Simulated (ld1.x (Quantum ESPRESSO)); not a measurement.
# A PAW potential for tungsten, from input to tests

Task: generate the file, and judge it by its errors in other configurations, its logarithmic derivatives, its ghosts and its cutoff.

Program: ld1.x (Quantum ESPRESSO) 7.5. Reference atom: PBE, scalar-relativistic, spherical and spin-unpolarised. All values are calculated.

## Step 1: Starting point

The settings as typed:

```
element                 : tungsten (W, Z = 74)
type                    : PAW
frozen core             : [Kr] 4d10
valence charge          : 28
reference configuration : 4f14 5s2 5p6 5d4 6s2 6p0
partial waves           : 5s (bound): rcut 1.55, rcutus 1.80 bohr; 6s (bound): rcut 1.55, rcutus 1.80 bohr; 5p (bound): rcut 1.95, rcutus 2.30 bohr; 6p (bound, empty): rcut 1.95, rcutus 2.30 bohr; 5d (bound): rcut 1.60, rcutus 2.15 bohr; 5d channel at 4.8 Ry: rcut 1.60, rcutus 2.15 bohr; 4f (bound): rcut 0.90, rcutus 0.95 bohr; 4f channel at 1.5 Ry: rcut 0.90, rcutus 0.95 bohr
local potential         : all-electron potential smoothed inside 1.35 bohr (lloc = -1)
core correction         : Bessel-smoothed model core inside 0.45 bohr
augmentation charge     : BESSEL, radius 0.95 bohr
```

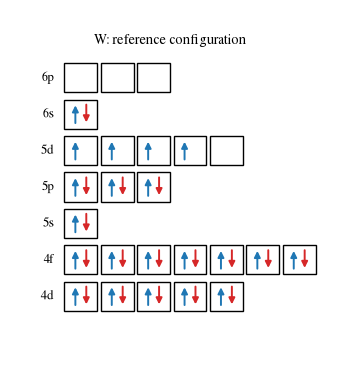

The outer shells as boxes. The arrows follow Hund's rule for the drawing; the calculation itself is spin-unpolarised.

## Step 2: The generation run

Input file W.in:

```
 &input
   title='W', zed=74., rel=1, dft='PBE', iswitch=3,
   config='[Xe] 4f14 5d4 6s2 6p0',
   nld=4, rlderiv=2.50, eminld=-8.0, emaxld=5.0, deld=0.04
 /
 &inputp
   pseudotype=3, lpaw=.true., tm=.true., lloc=-1, rcloc=1.35,
   nlcc=.true., new_core_ps=.true., rcore=0.45,
   which_augfun='BESSEL', rmatch_augfun=0.95,
   file_pseudopw='W.UPF', file_wfcaegen='ae.wfc', file_wfcncgen='nc.wfc', file_beta='beta', file_chi='chi', file_wfcusgen='us.wfc'
 /
8
5S  1  0   2.00   0.00  1.55  1.80  0.0
6S  2  0   2.00   0.00  1.55  1.80  0.0
5P  2  1   6.00   0.00  1.95  2.30  0.0
6P  3  1   0.00   0.00  1.95  2.30  0.0
5D  3  2   4.00   0.00  1.60  2.15  0.0
5D  3  2   0.00   4.80  1.60  2.15  0.0
4F  4  3  14.00   0.00  0.90  0.95  0.0
4F  4  3   0.00   1.50  0.90  0.95  0.0
 &test
   configts(1)='4f14 5s2 5p6 5d4 6s2 6p0'
 /
```

On the command line:

```bash
ld1.x < W.in > W.out
```

What the program wrote to W.out (without the banner and most projector matrices):

```text
     Program LD1 v.7.5
     --------------------------- All-electron run ----------------------------

     W
     scalar relativistic calculation

     atomic number is 74.00
     dft =PBE   lsd =0 sic =0 latt =0  beta=0.20 tr2=1.0E-14
     Exchange-correlation= PBE
                           (   1   4   3   4   0   0   0)
     mesh =1273 r(mesh) =  99.08072 a.u. xmin = -7.00 dx = 0.01250
     1 Ry =  13.60569312 eV, c = 137.03599908

     n l     nl                  e(Ry)          e(Ha)          e(eV)
     1 0     1S 1( 2.00)     -5108.0325     -2554.0163    -69498.3227
     2 0     2S 1( 2.00)      -881.6250      -440.8125    -11995.1197
     2 1     2P 1( 6.00)      -770.9375      -385.4687    -10489.1389
     3 0     3S 1( 2.00)      -203.0444      -101.5222     -2762.5605
     3 1     3P 1( 6.00)      -170.2715       -85.1358     -2316.6624
     4 0     4S 1( 2.00)       -41.8880       -20.9440      -569.9155
     4 1     4P 1( 6.00)       -31.1402       -15.5701      -423.6836
     3 2     3D 1(10.00)      -132.6048       -66.3024     -1804.1802
     5 0     5S 1( 2.00)        -5.8117        -2.9059       -79.0726
     5 1     5P 1( 6.00)        -3.1753        -1.5876       -43.2016
     4 2     4D 1(10.00)       -17.5243        -8.7621      -238.4301
     4 3     4F 1(14.00)        -2.4407        -1.2203       -33.2069
     5 2     5D 1( 4.00)        -0.3293        -0.1646        -4.4800
     6 0     6S 1( 2.00)        -0.4199        -0.2099        -5.7127
     6 1     6P 1( 0.00)        -0.1001        -0.0500        -1.3613

     final scf error:  6.9E-15 reached in  30 iterations

     Etot =  -32285.036163 Ry,  -16142.518081 Ha, -439260.294494 eV

     Ekin =   35580.599384 Ry,   17790.299692 Ha,  484098.716355 eV
     Encl =  -79832.739882 Ry,  -39916.369941 Ha,-1086179.759999 eV
     Eh   =   12612.479938 Ry,    6306.239969 Ha,  171601.531560 eV
     Exc  =    -645.375604 Ry,    -322.687802 Ha,   -8780.782411 eV

     normalization and overlap integrals

     s(1S/1S) =  1.000000  <r> =   0.0183  <r2> =    0.0005  r(max) =   0.0115
     s(2S/2S) =  1.000000  <r> =   0.0776  <r2> =    0.0071  r(max) =   0.0653
     s(2P/2P) =  1.000000  <r> =   0.0694  <r2> =    0.0059  r(max) =   0.0541
     s(3S/3S) =  1.000000  <r> =   0.2010  <r2> =    0.0462  r(max) =   0.1842
     s(3P/3P) =  1.000000  <r> =   0.2013  <r2> =    0.0470  r(max) =   0.1842
     s(4S/4S) =  1.000000  <r> =   0.4495  <r2> =    0.2281  r(max) =   0.4204
     s(4P/4P) =  1.000000  <r> =   0.4780  <r2> =    0.2599  r(max) =   0.4419
     s(3D/3D) =  1.000000  <r> =   0.1824  <r2> =    0.0390  r(max) =   0.1490
     s(5S/5S) =  1.000000  <r> =   1.0670  <r2> =    1.2795  r(max) =   0.9593
     s(5P/5P) =  1.000000  <r> =   1.2493  <r2> =    1.7716  r(max) =   1.0870
     s(4D/4D) =  1.000000  <r> =   0.5113  <r2> =    0.3030  r(max) =   0.4531
     s(4F/4F) =  1.000000  <r> =   0.6078  <r2> =    0.4644  r(max) =   0.4310
     s(5D/5D) =  1.000000  <r> =   2.0741  <r2> =    5.2814  r(max) =   1.4858
     s(6S/6S) =  1.000000  <r> =   3.1762  <r2> =   11.5366  r(max) =   2.6736
     s(6P/6P) =  1.000000  <r> =   4.8422  <r2> =   27.6044  r(max) =   3.7469

     ------------------------ End of All-electron run ------------------------

     --------------------- Generating PAW atomic setup --------------------

      Generating local potential from pseudized AE potential:
      Matching radius rcloc =   1.3500

      Local pseudo, rcloc= 1.344 Estimated cut-off energy=    13.87 Ry

      Computing core charge for nlcc:

       r > 0.45 : true rho core
      Core charge pseudized with two Bessel functions
      Integrated core pseudo-charge :  21.94
      Wfc-us  5S rcutus= 1.815  Estimated cut-off energy=    17.07 Ry
      Wfc-us  6S rcutus= 1.815  Estimated cut-off energy=    34.58 Ry
      Wfc-us  5P rcutus= 2.273  Estimated cut-off energy=    16.98 Ry
      Wfc-us  6P rcutus= 2.273  Estimated cut-off energy=    31.80 Ry
      Wfc-us  5D rcutus= 2.162  Estimated cut-off energy=    24.57 Ry
      Wfc-us  5D rcutus= 2.162  Estimated cut-off energy=    22.55 Ry
      Wfc-us  4F rcutus= 0.947  Estimated cut-off energy=   178.05 Ry
      Wfc-us  4F rcutus= 0.947  Estimated cut-off energy=   279.37 Ry

     Required augmentation: BESSEL   radius:    0.950000
     Suggested rho cutoff for augmentation: 168.00 Ry

     Estimated PAW energy =-1308.971813 Ryd

     The PAW screened D coefficients
    13.45537     8.38069     0.00000     0.00000     0.00000     0.00000
     0.00000     0.00000
     8.38069     4.62797     0.00000     0.00000     0.00000     0.00000
     0.00000     0.00000
     0.00000     0.00000    -0.25705     1.98388     0.00000     0.00000
     0.00000     0.00000
     0.00000     0.00000     1.98388     1.62490     0.00000     0.00000
     0.00000     0.00000
     0.00000     0.00000     0.00000     0.00000     0.24204     0.19708
     0.00000     0.00000
     0.00000     0.00000     0.00000     0.00000     0.19708     0.76407
     0.00000     0.00000
     0.00000     0.00000     0.00000     0.00000     0.00000     0.00000
    -8.86652    -5.88947
     0.00000     0.00000     0.00000     0.00000     0.00000     0.00000
    -5.88947    -5.96912

     The PAW descreened D coefficients (US)
     0.12419    -2.86544     0.00000     0.00000     0.00000     0.00000
     0.00000     0.00000
    -2.86544    -2.27765     0.00000     0.00000     0.00000     0.00000
     0.00000     0.00000
     0.00000     0.00000    15.54450    -6.00257     0.00000     0.00000
     0.00000     0.00000
     0.00000     0.00000    -6.00257    -6.96887     0.00000     0.00000
     0.00000     0.00000
     0.00000     0.00000     0.00000     0.00000     3.26669     6.32284
     0.00000     0.00000
     0.00000     0.00000     0.00000     0.00000     6.32284     5.77472
     0.00000     0.00000
     0.00000     0.00000     0.00000     0.00000     0.00000     0.00000
     3.47128    -0.25770
     0.00000     0.00000     0.00000     0.00000     0.00000     0.00000
    -0.25770    -3.60699

     ------------------- End of pseudopotential generation -------------------

     [... the all-electron block is printed once more ...]


     Computing logarithmic derivative in   2.49604
     Computing logarithmic derivative in   2.49604
     Computing the partial wave expansion
     R is outside the sphere for l=    0 j= 0.00
     R is outside the sphere for l=    0 j= 0.00
     R is outside the sphere for l=    1 j= 0.00
     R is outside the sphere for l=    1 j= 0.00
     R is outside the sphere for l=    2 j= 0.00
     R is outside the sphere for l=    2 j= 0.00
     R is outside the sphere for l=    3 j= 0.00
     R is outside the sphere for l=    3 j= 0.00

     ---------------------- Testing the pseudopotential ----------------------

     W
     scalar relativistic calculation

     atomic number is 74.00   valence charge is 28.00
     dft = SLA  PW   PBX  PBC   lsd =0 sic =0 latt =0  beta=0.20 tr2=1.0E-14
     mesh =1273 r(mesh) =  99.08072 xmin = -7.00 dx = 0.01250

     n l     nl             e AE (Ry)        e PS (Ry)    De AE-PS (Ry)
     4 3     4F   1(14.00)       -2.44067       -2.44010       -0.00057
     1 0     5S   1( 2.00)       -5.81173       -5.81153       -0.00021
     2 1     5P   1( 6.00)       -3.17526       -3.17503       -0.00023
     3 2     5D   1( 4.00)       -0.32927       -0.32922       -0.00006
     2 0     6S   1( 2.00)       -0.41988       -0.41989        0.00001
     3 1     6P   1( 0.00)       -0.10005       -0.10009        0.00004

     eps = 1.3E-15  iter = 19

     Etot =  -32285.036163 Ry,  -16142.518081 Ha, -439260.294494 eV
     Etotps = -1308.971850 Ry,    -654.485925 Ha,  -17809.469298 eV

     Ekin =    1281.544921 Ry,     640.772460 Ha,   17436.306915 eV
     Encl =   -2642.176837 Ry,   -1321.088418 Ha,  -35948.647220 eV
     Ehrt =     697.037378 Ry,     348.518689 Ha,    9483.676660 eV
     Ecxc =    -645.377312 Ry,    -322.688656 Ha,   -8780.805653 eV
     (Ecc =     -88.199650 Ry,     -44.099825 Ha,   -1200.017366 eV)

     ---------------------- End of pseudopotential test ----------------------
```

Wall time 1.3 s (1 thread of Neoverse-V2, shared host). (Generation and the later configuration tests together.)

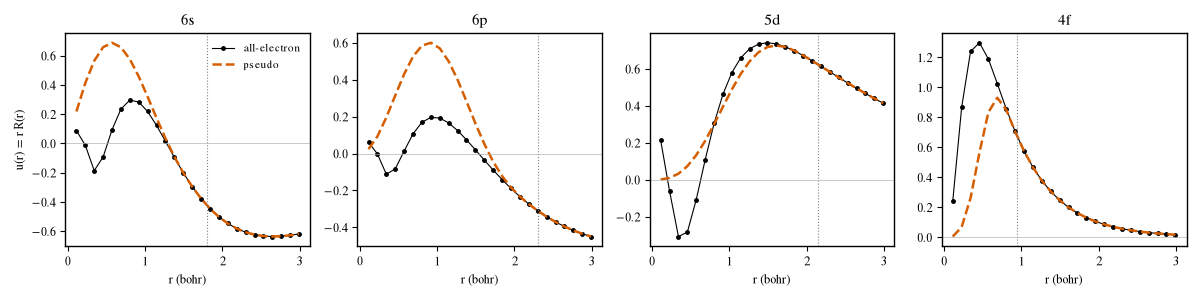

All-electron and pseudo partial waves (6s, 6p, 5d, 4f), with the matching radii dotted. The curves join 26 sampled radii, too few to resolve the innermost nodes.

## Step 3: Transferability test

Input file W.test.in:

```
 &input
   title='W', zed=74., rel=1, dft='PBE', iswitch=2,
   config='[Xe] 4f14 5d4 6s2 6p0'
 /
 &test
   file_pseudo='W.UPF', nconf=8,
   configts(1)='4f14 5s2 5p6 5d4 6s2 6p0',
   configts(2)='4f14 5s2 5p6 5d4 6s1 6p0',
   configts(3)='4f14 5s2 5p6 5d4 6s0 6p0',
   configts(4)='4f14 5s2 5p6 5d3 6s0 6p0',
   configts(5)='4f14 5s2 5p6 5d4.5 6s1.5 6p0',
   configts(6)='4f14 5s2 5p6 5d4 6s1.5 6p0',
   configts(7)='4f14 5s2 5p6 5d3 6s2 6p1',
   configts(8)='4f14 5s2 5p6 5d4 6s0 6p2'
 /
```

On the command line:

```bash
ld1.x < W.test.in > W.test.out
```

W.test.out, the pseudopotential blocks:

```text
     ---------------------- Testing the pseudopotential ----------------------

     W
     scalar relativistic calculation

     atomic number is 74.00   valence charge is 28.00
     dft =SLA  PW   PBX  PBC   lsd =0 sic =0 latt =0  beta=0.20 tr2=1.0E-14
     mesh =1273 r(mesh) =  99.08072 xmin = -7.00 dx = 0.01250

     n l     nl             e AE (Ry)        e PS (Ry)    De AE-PS (Ry)
     4 3     4F   1(14.00)       -2.44067       -2.44010       -0.00057
     1 0     5S   1( 2.00)       -5.81173       -5.81153       -0.00021
     2 1     5P   1( 6.00)       -3.17526       -3.17503       -0.00023
     3 2     5D   1( 4.00)       -0.32927       -0.32922       -0.00006
     2 0     6S   1( 2.00)       -0.41988       -0.41989        0.00001
     3 1     6P   1( 0.00)       -0.10005       -0.10009        0.00004

     eps = 9.7E-15  iter = 17

     Etot =  -32285.036163 Ry,  -16142.518081 Ha, -439260.294495 eV
     Etotps = -1308.971850 Ry,    -654.485925 Ha,  -17809.469294 eV

     Ekin =    1281.544925 Ry,     640.772462 Ha,   17436.306966 eV
     Encl =   -2642.176840 Ry,   -1321.088420 Ha,  -35948.647262 eV
     Ehrt =     697.037378 Ry,     348.518689 Ha,    9483.676655 eV
     Ecxc =    -645.377312 Ry,    -322.688656 Ha,   -8780.805654 eV
     (Ecc =     -88.199650 Ry,     -44.099825 Ha,   -1200.017366 eV)

     ---------------------- End of pseudopotential test ----------------------
```

7 tests gave no usable energy difference (4f14 5s2 5p6 5d4 6s1 6p0; 4f14 5s2 5p6 5d4 6s0 6p0; 4f14 5s2 5p6 5d3 6s0 6p0; 4f14 5s2 5p6 5d4.5 6s1.5 6p0; others); the test run stopped with "negative rho".

## Step 4: Does it scatter like the atom?

Taken from the files of the generation run. The phase is arctan(r·u′/u) with u = r·R, unwrapped, with energies in Ry. A pole is an energy at which the radial function vanishes at the test radius. The pseudo phase is shifted by a multiple of π to meet the all-electron one at the reference energy. Levels narrower than the energy grid can be missing from the poles. Left out: p, where the overlap operator is not positive , so their phases aren't trusted. The last column is the largest difference on the grid between −1 and +1 Ry.

```tsv
channel	radius (bohr)	reference (Ry)	poles AE	poles PS	window around the reference with phases within 0.05 rad (Ry)	largest difference near zero (rad)
s	2.50	-0.42	-5.77, 2.87	-5.77, 2.87	the whole range	0.000
d	2.50	-0.33	0.46	0.46	the whole range	0.002
f	2.50	-2.44	-2.42, 4.28	-2.42, 4.28	the whole range	0.000
```

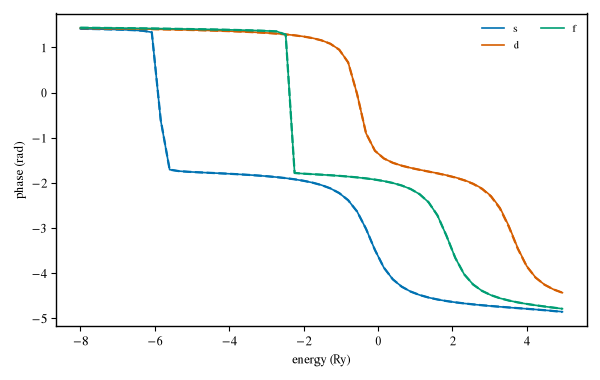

All-electron (solid) and pseudo (dashed) phases against energy.

## Step 5: Plane-wave convergence, by spherical Bessel functions

This step uses the generator's waves and projectors in a separate script. Basis: spherical Bessel functions vanishing at 20 bohr, q² up to the cutoff; potential fixed at the reference.

No cutoffs are read. The overlap operator is not positive in p (lowest eigenvalue -0.373), so the test is not defined there. The ghost test is not conclusive.

## Step 6: Results

```
                                                quantity                        value
                                                 cutoffs               not determined
                                            bound ghosts               not determined
                                     configuration tests  no usable energy difference
largest phase difference near zero energy, channels read                    0.002 rad
         lowest eigenvalue of the overlap (Bessel basis)                   -0.373 (p)
```

In words: The overlap operator is not positive definite in p, so a plane-wave run would break down once the basis is large enough. The test run broke off, so later configurations gave nothing; no test gave an energy difference. No cutoffs are read. Ghosts could not be judged. Near zero energy the phases of the channels with partial waves that could be evaluated agree within 0.002 rad.
